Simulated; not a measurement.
# BH5N2: molecular dynamics

The plan is to follow the molecule's vibrations and see whether its bonds hold. The start is relaxed first. Runs: 100 steps of 1 fs at constant energy, with velocities drawn for 1000 K; 100 steps of 1 fs at constant energy (fourth-order Milne integrator), with velocities drawn for 700 K; 100 steps of 0.5 fs under a Nosé-Hoover thermostat at 200 K. SMILES of the start: NBN.

Method: RHF/def2-mTZVP.

## Step 1: Starting point

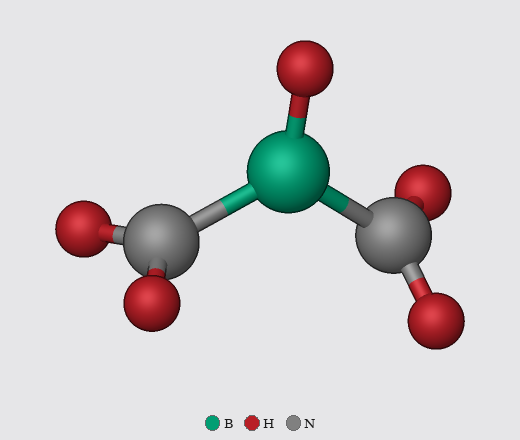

Start, viewed from a chosen angle; boron teal, hydrogen red, nitrogen grey.

Coordinates:

```xyz
8

B     0.0000    0.0000    0.0000
H     0.0000    0.0000    1.1900
N     1.3423    0.0000   -0.7750
H     1.8089   -0.9179   -1.0268
H     1.7937    0.9179   -1.0532
N    -1.3423    0.0000   -0.7750
H    -2.0112   -0.8164   -0.6764
H    -1.5914    0.8164   -1.4036
```

## Step 2: Preparing the start

input.yaml reads:

```yaml
crystal:
  periodic: [false, false, false]
  atoms:
    - { symbol: B, position_ang: [0.0, 0.0, 0.0] }
    - { symbol: H, position_ang: [0.0, 0.0, 1.19] }
    - { symbol: "N", position_ang: [1.3423, 0.0, -0.775] }
    - { symbol: H, position_ang: [1.8089, -0.9179, -1.0268] }
    - { symbol: H, position_ang: [1.7937, 0.9179, -1.0532] }
    - { symbol: "N", position_ang: [-1.3423, 0.0, -0.775] }
    - { symbol: H, position_ang: [-2.0112, -0.8164, -0.6764] }
    - { symbol: H, position_ang: [-1.5914, 0.8164, -1.4036] }
basis:
  gaussian: { orbitals: def2-mTZVP }
hamiltonian:
  xc: hf
relax:
  f_tol: 0.02
  max_steps: 40
```

On the command line:

```
$ dft run input.yaml --threads 1 --pin off --max-ram 2048MiB --backend cpu --events-out ev --progress --plain --runs-dir out
```

Output (excerpt; [...] marks lines left out):

```text
Warning: RAYON_NUM_THREADS=1 ignored (pool sized by the plan → 1); use --threads N
[...]
Functional definition: HF
[...]
709 factors; integrals over basis functions are off by at most 8.0e-4 eV
[...]
mean field -3714.87705513 eV, -136.5192137419 hartree, gradient 1.0e-5 eV, S^2 0.000000; 0 other end points of the search recorded, 0 dependent functions left out
[...]
reference -3714.87705513 eV, -136.5192137419 hartree; 12, 12 occupied and 60, 60 virtual orbitals, 709 factors
relax step   1: F+E_penalty+E_count = -3714.87705513 eV  Δ(F+E_penalty+E_count) = +0.000e0 eV  max|allowed force component| = 3.088e0 eV/Å  Δτ_max = 0.0000 Å  (29 SCF iters, accepted)
[...]
relax step   3: F+E_penalty+E_count = -3716.41706129 eV  Δ(F+E_penalty+E_count) = -5.306e-1 eV  max|allowed force component| = 9.567e-1 eV/Å  Δτ_max = 0.1947 Å  (28 SCF iters, accepted)
[...]
relax step   5: F+E_penalty+E_count = -3716.89420865 eV  Δ(F+E_penalty+E_count) = -1.949e-1 eV  max|allowed force component| = 1.922e0 eV/Å  Δτ_max = 0.1951 Å  (27 SCF iters, accepted)
[...]
relax step   7: F+E_penalty+E_count = -3717.33690914 eV  Δ(F+E_penalty+E_count) = -1.888e-1 eV  max|allowed force component| = 1.777e0 eV/Å  Δτ_max = 0.1973 Å  (27 SCF iters, accepted)
[...]
relax step   9: F+E_penalty+E_count = -3717.55594596 eV  Δ(F+E_penalty+E_count) = -5.546e-2 eV  max|allowed force component| = 5.516e-2 eV/Å  Δτ_max = 0.1723 Å  (26 SCF iters, accepted)
[...]
relax step  10: F+E_penalty+E_count = -3717.55778720 eV  Δ(F+E_penalty+E_count) = -1.841e-3 eV  max|allowed force component| = 1.967e-2 eV/Å  Δτ_max = 0.0339 Å  (22 SCF iters, accepted)
709 factors; integrals over basis functions are off by at most 9.0e-4 eV
mean field -3717.55778720 eV, -136.6177288284 hartree, gradient 8.3e-6 eV, S^2 0.000000; 1 other end points of the search recorded, 0 dependent functions left out
[...]
reference -3717.55778720 eV, -136.6177288284 hartree; 12, 12 occupied and 60, 60 virtual orbitals, 709 factors
Total energy: -3717.55778720 eV, -136.6177288284 hartree
Atom 0 at    -0.001549    -0.246148    -0.148699 Å, force     0.001250     0.005991    -0.017504 eV/Å
Atom 1 at    -0.006113    -0.855622     0.875498 Å, force     0.002853     0.002807    -0.002891 eV/Å
Atom 2 at     1.238270     0.065132    -0.744094 Å, force    -0.012387    -0.012090     0.019668 eV/Å
Atom 3 at     2.103169    -0.209408    -0.340749 Å, force    -0.004591     0.006499    -0.003027 eV/Å
Atom 4 at     1.342483     0.571010    -1.594289 Å, force     0.005370    -0.000694    -0.004754 eV/Å
Atom 5 at    -1.236731     0.132555    -0.713593 Å, force     0.006327    -0.010392     0.013750 eV/Å
Atom 6 at    -2.105025    -0.092757    -0.287564 Å, force     0.006639     0.003671    -0.006526 eV/Å
Atom 7 at    -1.334504     0.635238    -1.566511 Å, force    -0.005461     0.004208     0.001285 eV/Å
Dipole moment:     0.000755     0.129582    -0.224144 e Å
```

Run time: 5.6 s. Hardware: 1 thread of Intel Xeon 6975P-C (Granite Rapids), shared host; peak memory 0.12 GiB.

Relaxation path:

```tsv
step	energy from step 1 (eV)	largest force component (eV/Å)
1	0.0000	3.0883
2	-1.0094	1.5749
3	-1.5400	0.9567
4	-1.8222	0.8026
5	-2.0172	1.9223
6	-2.2711	1.1903
7	-2.4599	1.7767
8	-2.6234	0.5053
9	-2.6789	0.0552
10	-2.6807	0.0197
```

Step 1 is the start.

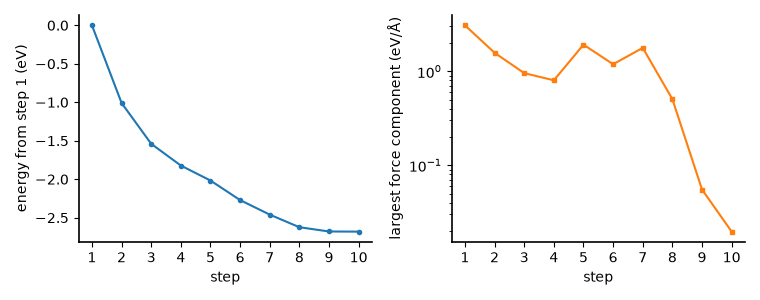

How energy and force went from step to step.

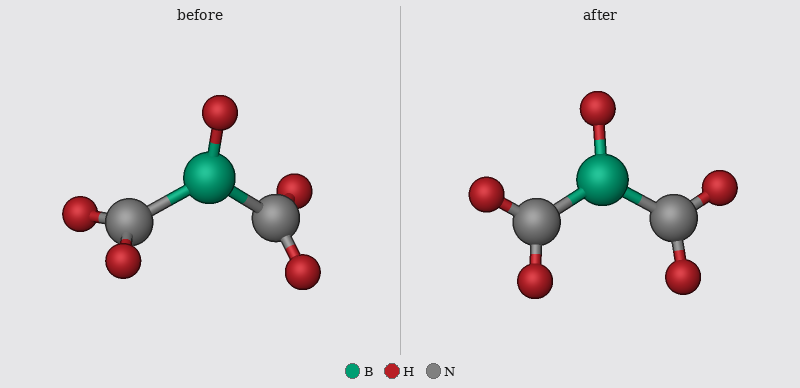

The structure before (left) and after (right), drawn at the same scale.

After: Bond lengths: B1–H2 1.192 Å, B1–N3 1.410 Å, N3–H4 0.993 Å, N3–H5 0.995 Å, B1–N6 1.410 Å, N6–H7 0.993 Å, N6–H8 0.995 Å. Angles: H2–B1–N3 118.6°, H2–B1–N6 118.6°, N3–B1–N6 122.8°, B1–N3–H4 122.2°, B1–N3–H5 124.4°, H4–N3–H5 113.4°, B1–N6–H7 122.2°, B1–N6–H8 124.4°, H7–N6–H8 113.4°.

## Step 3: Run 1

100 steps of 1 fs at constant energy, with velocities drawn for 1000 K, from the relaxed start. H is given a mass of 2.014 u.

input.yaml reads:

```yaml
crystal:
  periodic: [false, false, false]
  atoms:
    - { symbol: B, position_ang: [-0.001549, -0.246148, -0.148699] }
    - { symbol: H, position_ang: [-0.006113, -0.855622, 0.875498] }
    - { symbol: "N", position_ang: [1.23827, 0.065132, -0.744094] }
    - { symbol: H, position_ang: [2.103169, -0.209408, -0.340749] }
    - { symbol: H, position_ang: [1.342483, 0.57101, -1.594289] }
    - { symbol: "N", position_ang: [-1.236731, 0.132555, -0.713593] }
    - { symbol: H, position_ang: [-2.105025, -0.092757, -0.287564] }
    - { symbol: H, position_ang: [-1.334504, 0.635238, -1.566511] }
basis:
  gaussian: { orbitals: def2-mTZVP }
hamiltonian:
  xc: hf
md:
  timestep: 1.0
  n_steps: 100
  ensemble: nve
  temperature: 1000.0
  initial_velocities: maxwell_boltzmann
  seed: 191151
  masses: [{ species: H, mass: 2.014 }]
```

On the command line:

```
$ dft run input.yaml --threads 1 --pin off --max-ram 2048MiB --backend cpu --events-out ev --progress --plain --runs-dir out
```

Output (excerpt; [...] marks lines left out):

```text
Warning: RAYON_NUM_THREADS=1 ignored (pool sized by the plan → 1); use --threads N
[...]
[... 1 set-up line as earlier in the session ...]
[...]
711 factors; integrals over basis functions are off by at most 6.7e-4 eV
[...]
mean field -3717.55780441 eV, -136.6177294610 hartree, gradient 4.4e-5 eV, S^2 0.000000; 0 other end points of the search recorded, 0 dependent functions left out
[...]
reference -3717.55780441 eV, -136.6177294610 hartree; 12, 12 occupied and 60, 60 virtual orbitals, 711 factors
md step     0: t =     0.00 fs  T =  1000.0 K  F+E_penalty+E_count = -3717.55780441 eV  E_kin = 0.775560 eV  conserved = -3716.78224442 eV  (23 SCF iters)
[...]
md step    12: t =    12.00 fs  T =   754.1 K  F+E_penalty+E_count = -3717.36404239 eV  E_kin = 0.584817 eV  conserved = -3716.77922493 eV  (22 SCF iters)
[...]
md step    24: t =    24.00 fs  T =   739.4 K  F+E_penalty+E_count = -3717.34988319 eV  E_kin = 0.573471 eV  conserved = -3716.77641225 eV  (22 SCF iters)
[...]
md step    36: t =    36.00 fs  T =   665.5 K  F+E_penalty+E_count = -3717.28928162 eV  E_kin = 0.516135 eV  conserved = -3716.77314679 eV  (22 SCF iters)
[...]
md step    48: t =    48.00 fs  T =   589.9 K  F+E_penalty+E_count = -3717.22759293 eV  E_kin = 0.457480 eV  conserved = -3716.77011303 eV  (22 SCF iters)
md step    49: t =    49.00 fs  T =   451.7 K  F+E_penalty+E_count = -3717.11454697 eV  E_kin = 0.350306 eV  conserved = -3716.76424133 eV  (22 SCF iters)
```

## Step 4: The output, continued: dynamics from the start

Output, continued (excerpt; [...] marks lines left out):

```text
md step    50: t =    50.00 fs  T =   333.0 K  F+E_penalty+E_count = -3717.01678068 eV  E_kin = 0.258286 eV  conserved = -3716.75849501 eV  (22 SCF iters)
[...]
md step    62: t =    62.00 fs  T =   578.5 K  F+E_penalty+E_count = -3717.21041229 eV  E_kin = 0.448687 eV  conserved = -3716.76172560 eV  (22 SCF iters)
[...]
md step    74: t =    74.00 fs  T =   650.2 K  F+E_penalty+E_count = -3717.27088383 eV  E_kin = 0.504260 eV  conserved = -3716.76662346 eV  (22 SCF iters)
[...]
md step    86: t =    86.00 fs  T =   569.6 K  F+E_penalty+E_count = -3717.21017550 eV  E_kin = 0.441745 eV  conserved = -3716.76843067 eV  (22 SCF iters)
[...]
md step    98: t =    98.00 fs  T =   626.1 K  F+E_penalty+E_count = -3717.25610965 eV  E_kin = 0.485570 eV  conserved = -3716.77053939 eV  (22 SCF iters)
[...]
md step   100: t =   100.00 fs  T =   431.3 K  F+E_penalty+E_count = -3717.09216650 eV  E_kin = 0.334509 eV  conserved = -3716.75765703 eV  (25 SCF iters)
Total energy: -3717.09216650 eV, -136.6006175834 hartree
Atom 0 at     0.023726    -0.266381    -0.120719 Å, force    -1.992371     0.986228    -1.373067 eV/Å
Atom 1 at    -0.099203    -0.848263     0.900891 Å, force     0.612340    -0.166980     0.127134 eV/Å
Atom 2 at     1.237635     0.107283    -0.734756 Å, force    -1.506778    -0.109339     0.878260 eV/Å
Atom 3 at     2.068358    -0.244175    -0.454141 Å, force     2.497594    -1.324157     1.756594 eV/Å
Atom 4 at     1.425780     0.431299    -1.621814 Å, force    -0.875655     0.973989    -1.916338 eV/Å
Atom 5 at    -1.244387     0.092342    -0.734682 Å, force     2.799529     1.319335    -2.077810 eV/Å
Atom 6 at    -2.090855     0.027927    -0.323560 Å, force    -2.501297    -0.801854     2.009058 eV/Å
Atom 7 at    -1.382065     0.776793    -1.483448 Å, force     0.966639    -0.877222     0.596169 eV/Å
Dipole moment:     0.072662     0.118819    -0.193301 e Å
```

Wall time 45 s (1 thread of Intel Xeon 6975P-C (Granite Rapids), shared host); peak memory 0.12 GiB.

## Step 5: What the atoms did

The trajectory, every 6 steps (energies from step 0):

```tsv
time (fs)	T (K)	potential energy change (meV/atom)	total energy change (meV/atom)
0.0	1000	0.0	0.00
6.0	557	44.3	1.34
12.0	754	24.2	0.38
18.0	665	33.8	1.31
24.0	739	26.0	0.73
30.0	495	50.6	1.68
36.0	665	33.6	1.14
42.0	566	44.2	2.08
48.0	590	41.3	1.52
54.0	433	57.3	2.29
60.0	737	27.1	1.68
66.0	333	67.4	2.70
72.0	592	41.7	2.11
78.0	473	53.5	2.39
84.0	511	49.7	2.30
90.0	418	58.7	2.27
96.0	498	51.2	2.45
100.0	431	58.2	3.07
```

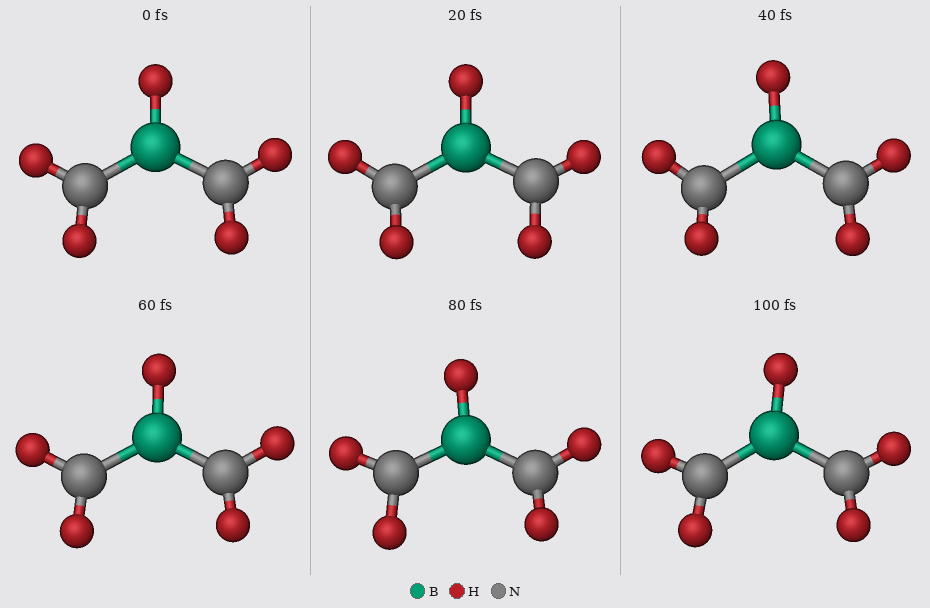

The system at six times, viewed from a chosen angle. Sticks join atoms within a bonding distance in each frame.

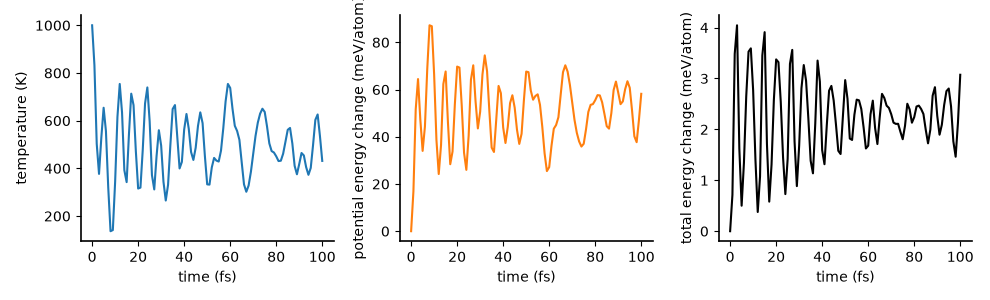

Time series of the run, each on its own scale.

## Step 6: Positions and forces

Positions (Å) and forces (eV/Å):

```xyz
8
time_fs=12.0 T=754 dE=0.1938
B     0.003   -0.258   -0.111    0.112    0.701   -1.278
H     0.110   -0.841    0.931   -0.648    0.020   -0.230
N     1.261    0.028   -0.757   -1.172    0.391   -0.066
H     2.165   -0.157   -0.387   -0.219   -0.114    0.285
H     1.302    0.677   -1.516    0.041   -0.223   -0.005
N    -1.266    0.166   -0.721    0.721   -0.871    1.202
H    -2.166   -0.144   -0.397    0.642    0.055    0.214
H    -1.382    0.605   -1.606    0.523    0.041   -0.122
8
time_fs=25.0 T=597 dE=0.3238
B     0.004   -0.226   -0.163   -0.542   -1.109    1.729
H    -0.106   -0.822    0.855    0.643   -0.226    0.292
N     1.209    0.024   -0.782    1.014   -0.821    0.964
H     2.050   -0.128   -0.290    0.427   -0.112    0.119
H     1.306    0.686   -1.471    0.234    1.302   -1.599
N    -1.203    0.162   -0.679   -2.391   -0.970    1.911
H    -2.092   -0.229   -0.344    1.338    0.747   -0.596
H    -1.213    0.508   -1.559   -0.724    1.188   -2.820
8
time_fs=38.0 T=400 dE=0.4924
B    -0.020   -0.273   -0.105    1.371    1.086   -2.166
H    -0.002   -0.923    0.929   -0.091    0.536   -0.694
N     1.246    0.048   -0.800   -2.752   -3.250    4.427
H     2.036   -0.113   -0.248    1.200    0.041    0.033
H     1.350    0.638   -1.518    0.360    2.329   -2.692
N    -1.223    0.194   -0.715   -1.094   -2.811    5.226
H    -2.088   -0.207   -0.322    1.106    0.840   -0.740
H    -1.346    0.492   -1.593   -0.100    1.230   -3.394
8
time_fs=50.0 T=333 dE=0.5410
B     0.022   -0.245   -0.190   -2.011   -0.515    1.516
H     0.092   -0.840    0.803   -0.520   -0.519    0.885
N     1.254    0.031   -0.718    0.045   -0.657    0.617
H     2.161   -0.099   -0.374    0.344   -0.542    0.845
H     1.274    0.553   -1.490    0.430    2.336   -3.567
N    -1.271    0.167   -0.700    0.365   -1.751    3.214
H    -2.197   -0.093   -0.332    1.793    0.187   -0.310
H    -1.328    0.520   -1.569   -0.447    1.462   -3.200
8
time_fs=62.0 T=579 dE=0.3474
B    -0.033   -0.263   -0.137    2.251    0.805   -1.217
H    -0.098   -0.873    0.894    0.351    0.129   -0.256
N     1.271    0.090   -0.767   -2.699   -2.691    4.702
H     2.092   -0.236   -0.316    0.294    0.128   -0.255
H     1.390    0.542   -1.580    0.451    1.631   -2.953
N    -1.234    0.132   -0.722   -1.279   -1.912    3.383
H    -2.104   -0.075   -0.234    0.898    0.276   -0.711
H    -1.358    0.612   -1.523   -0.267    1.634   -2.694
8
time_fs=75.0 T=637 dE=0.2963
B     0.019   -0.220   -0.166   -2.217   -0.905    1.146
H    -0.048   -0.844    0.864    0.358    0.147   -0.199
N     1.214    0.094   -0.726    0.901   -0.551    1.747
H     2.022   -0.310   -0.392    1.441   -0.721    1.032
H     1.404    0.454   -1.568    0.048    1.682   -3.464
N    -1.225    0.089   -0.739    0.115   -0.028    0.169
H    -2.049   -0.034   -0.225   -0.650   -0.210    0.452
H    -1.354    0.739   -1.458    0.004    0.585   -0.882
8
time_fs=88.0 T=411 dE=0.4785
B    -0.017   -0.239   -0.140    1.406    0.076   -0.333
H     0.127   -0.838    0.901   -0.833    0.121   -0.300
N     1.295    0.097   -0.716   -5.371    0.263    1.397
H     2.087   -0.319   -0.391    2.148   -0.877    0.416
H     1.242    0.451   -1.608    1.033    0.644   -1.937
N    -1.293    0.089   -0.760    4.551    0.676   -1.211
H    -2.092   -0.017   -0.261   -2.442   -0.069    1.206
H    -1.288    0.816   -1.475   -0.492   -0.835    0.761
8
time_fs=100.0 T=431 dE=0.4656
B     0.024   -0.266   -0.121   -1.992    0.986   -1.373
H    -0.099   -0.848    0.901    0.612   -0.167    0.127
N     1.238    0.107   -0.735   -1.507   -0.109    0.878
H     2.068   -0.244   -0.454    2.498   -1.324    1.757
H     1.426    0.431   -1.622   -0.876    0.974   -1.916
N    -1.244    0.092   -0.735    2.800    1.319   -2.078
H    -2.091    0.028   -0.324   -2.501   -0.802    2.009
H    -1.382    0.777   -1.483    0.967   -0.877    0.596
```

Reading of run 1. The temperature starts at 1000 K and averages 492 K in the second half, where it ranges from 302 to 754 K. About half is expected from a start at a minimum: kinetic energy passes into potential energy until both shares match. The total energy strays from its start by at most 4.05 meV/atom, 8.4 % of the mean kinetic energy, which is poor: the step of 1 fs is too long for the fastest motion. The bonds all hold.

## Step 7: Run 2

100 steps of 1 fs at constant energy (fourth-order milne integrator), with velocities drawn for 700 K, from the relaxed start.

Edit input.yaml of step 3 so:

```diff
@@ -18,6 +18,5 @@
   n_steps: 100
-  ensemble: nve
-  temperature: 1000.0
+  ensemble: nve_milne
+  temperature: 700.0
   initial_velocities: maxwell_boltzmann
-  seed: 191151
-  masses: [{ species: H, mass: 2.014 }]
+  seed: 621429
```

On the command line:

```
$ dft run input.yaml --threads 1 --pin off --max-ram 2048MiB --backend cpu --events-out ev --progress --plain --runs-dir out
```

Output (excerpt; [...] marks lines left out):

```text
Warning: RAYON_NUM_THREADS=1 ignored (pool sized by the plan → 1); use --threads N
[...]
[... 1 set-up line as earlier in the session ...]
[...]
711 factors; integrals over basis functions are off by at most 6.7e-4 eV
[...]
mean field -3717.55780441 eV, -136.6177294610 hartree, gradient 4.4e-5 eV, S^2 0.000000; 0 other end points of the search recorded, 0 dependent functions left out
[...]
reference -3717.55780441 eV, -136.6177294610 hartree; 12, 12 occupied and 60, 60 virtual orbitals, 711 factors
md step     0: t =     0.00 fs  T =   700.0 K  F+E_penalty+E_count = -3717.55780441 eV  E_kin = 0.542892 eV  conserved = -3717.01491242 eV  (23 SCF iters)
[...]
md step    12: t =    12.00 fs  T =   304.2 K  F+E_penalty+E_count = -3717.25094049 eV  E_kin = 0.235933 eV  conserved = -3717.01500749 eV  (22 SCF iters)
[...]
md step    24: t =    24.00 fs  T =   219.0 K  F+E_penalty+E_count = -3717.18363000 eV  E_kin = 0.169860 eV  conserved = -3717.01376982 eV  (23 SCF iters)
[...]
md step    36: t =    36.00 fs  T =   570.4 K  F+E_penalty+E_count = -3717.45235073 eV  E_kin = 0.442373 eV  conserved = -3717.00997739 eV  (22 SCF iters)
[...]
md step    48: t =    48.00 fs  T =   273.5 K  F+E_penalty+E_count = -3717.22525029 eV  E_kin = 0.212129 eV  conserved = -3717.01312134 eV  (22 SCF iters)
md step    49: t =    49.00 fs  T =   231.4 K  F+E_penalty+E_count = -3717.19049547 eV  E_kin = 0.179430 eV  conserved = -3717.01106510 eV  (22 SCF iters)
```

## Step 8: The log goes on: dynamics from the start

The log, continued (excerpt; [...] marks lines left out):

```text
md step    50: t =    50.00 fs  T =   193.1 K  F+E_penalty+E_count = -3717.16367568 eV  E_kin = 0.149730 eV  conserved = -3717.01394581 eV  (22 SCF iters)
[...]
md step    62: t =    62.00 fs  T =   290.7 K  F+E_penalty+E_count = -3717.23686587 eV  E_kin = 0.225479 eV  conserved = -3717.01138643 eV  (22 SCF iters)
[...]
md step    74: t =    74.00 fs  T =   500.7 K  F+E_penalty+E_count = -3717.40190553 eV  E_kin = 0.388361 eV  conserved = -3717.01354499 eV  (22 SCF iters)
[...]
md step    86: t =    86.00 fs  T =   278.7 K  F+E_penalty+E_count = -3717.23565628 eV  E_kin = 0.216114 eV  conserved = -3717.01954222 eV  (21 SCF iters)
[...]
md step    98: t =    98.00 fs  T =   335.6 K  F+E_penalty+E_count = -3717.27862678 eV  E_kin = 0.260240 eV  conserved = -3717.01838683 eV  (22 SCF iters)
[...]
md step   100: t =   100.00 fs  T =   439.0 K  F+E_penalty+E_count = -3717.35128237 eV  E_kin = 0.340456 eV  conserved = -3717.01082664 eV  (25 SCF iters)
Total energy: -3717.35128237 eV, -136.6101399158 hartree
Atom 0 at     0.002326    -0.245883    -0.099363 Å, force    -0.361590    -0.240519     0.005301 eV/Å
Atom 1 at     0.009415    -0.823106     0.945804 Å, force    -0.016938     0.021360    -0.130919 eV/Å
Atom 2 at     1.215688     0.092363    -0.735012 Å, force     1.615391    -0.402921    -0.594248 eV/Å
Atom 3 at     2.114144    -0.381337    -0.657379 Å, force    -1.158617     0.340805     0.660975 eV/Å
Atom 4 at     1.236219     0.582179    -1.602442 Å, force    -0.376383     0.106972    -0.077380 eV/Å
Atom 5 at    -1.224718     0.088214    -0.745319 Å, force     0.062044    -0.221813     1.225980 eV/Å
Atom 6 at    -2.098904     0.244135    -0.286893 Å, force     0.301078    -0.354337     0.182160 eV/Å
Atom 7 at    -1.155548     0.661510    -1.527135 Å, force    -0.064985     0.750453    -1.271870 eV/Å
Dipole moment:     0.038519     0.183030    -0.238921 e Å
```

Run time: 45 s. Hardware: 1 thread of Intel Xeon 6975P-C (Granite Rapids), shared host; peak memory 0.12 GiB.

(Part 1 of 2 ends here.)
